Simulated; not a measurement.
Consider CFNSi.

Input file:

```
crystal:
  periodic: [false, false, false]
  atoms:
    - {symbol: C, position_ang: [0.645336, -0.022937, 1.915218]}
    - {symbol: F, position_ang: [0.140268, -2.066941, -1.085742]}
    - {symbol: N, position_ang: [0.590777, -0.420841, 0.808181]}
    - {symbol: Si, position_ang: [0.682919, -0.568630, -0.948505]}
basis:
  gaussian:
    orbitals: def2-TZVPD
hamiltonian:
  xc: pbe0
output: {forces: true, orbitals: {seedname: orbitals}}
```

Launched as:

```sh
dft run input.yaml --threads 2 --pin off --max-ram 4350MiB --events-out events.jsonl --progress --plain --runs-dir runs
```

Geometry: PBE0-D4/def2-TZVP.

Theory: isolated molecule in a Gaussian basis; Kohn-Sham density functional theory, functional PBE0.

Predict the electron density and electron localisation function between the atoms.

Answer. C–N (1.18 Å): ρ is about 3.5 e/Å³ halfway; the ELF peaks at about 0.90 between the atoms (a multiple bond).
Si–F (1.60 Å): ρ at the midpoint is about 1.2 e/Å³; the ELF peaks at about 0.85 in the valence shell of F, 0.6 Å from its nucleus, and is about 0.45 at the midpoint.
Si–N (1.77 Å): ρ at the midpoint is about 0.98 e/Å³; the ELF peaks at about 0.90 between the atoms: a shared but strongly polarised pair.

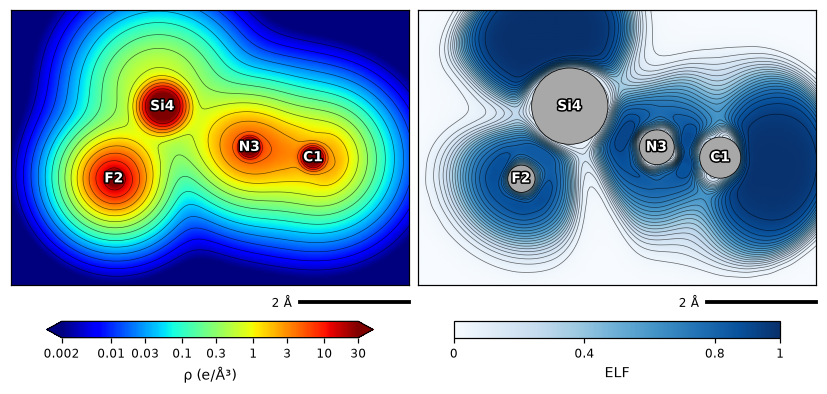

Computed electron density and electron localisation function on the molecular plane, in this order. Grey discs cover the atomic cores in the ELF map. 

The run behind this (4 atoms in its input) took 2 s of wall time on 2 threads of Arm Neoverse V2. The host was shared, so the time is rough. The program was a development build.
